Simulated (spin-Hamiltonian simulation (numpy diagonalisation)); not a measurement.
# Zeeman diagram of Mn²⁺

Levels of a spin Hamiltonian for Mn²⁺ with the field along x. Spin S = 5/2; g = 1.9981; no zero-field splitting.

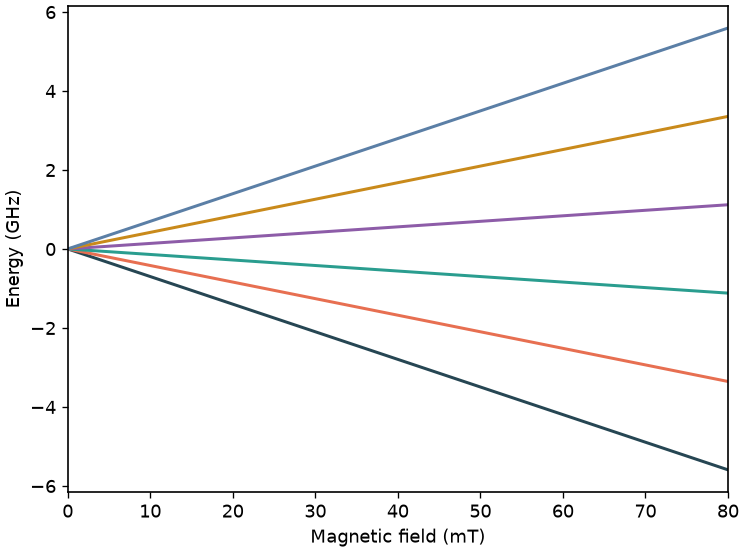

The diagram has 6 levels: 2S + 1 = 6 for the electron spin; the nucleus is left out. At zero field they coincide. No allowed transition of 9.8 GHz occurs in this range of field.

Unless a measurement is named, the values are calculated.
